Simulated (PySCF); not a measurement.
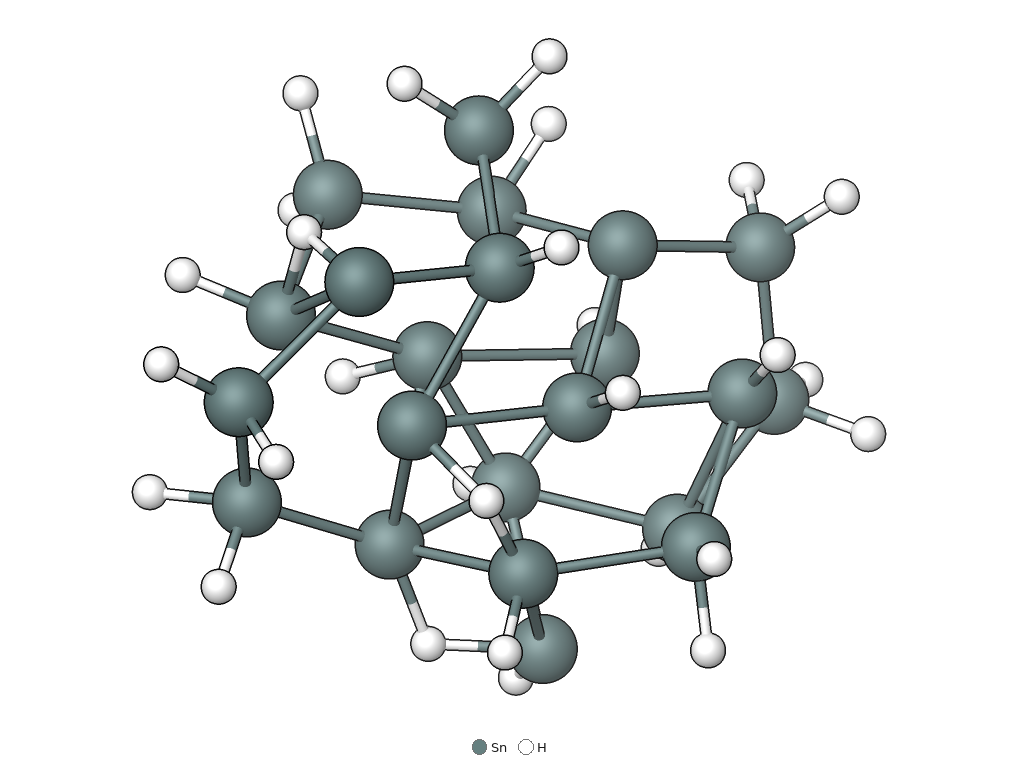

The geometry was computed by an optimisation with GFN1-xTB. No frequency run is at hand to confirm it as a minimum. Method: PBE/def2-SVP, gas phase, core potentials on Sn (PySCF 2.14.0). Excitations: vertical, linear response.

Q: Give the dipole moment at this level.

A: 1.59 D.

Q: Estimate the LUMO energy (Kohn–Sham orbital).

A: −4.08 eV.

Q: Estimate the lowest vertical singlet excitation.

A: 0.94 eV.

Q: Give the mean static polarisability at this level.

A: 1075.6 bohr³.

The geometry is semi-empirical. Around Sn such bond lengths and angles can be off by a tenth of an ångström or more and by several degrees, and values that hang on the shape move with them.

Time and hardware: the TDDFT PBE/def2-SVP run behind this (50 atoms in its input) took 9 min of wall time on 2 threads of Arm Neoverse N1, with a peak memory of 1.8 GiB. The host was shared with other jobs, which can slow a run.
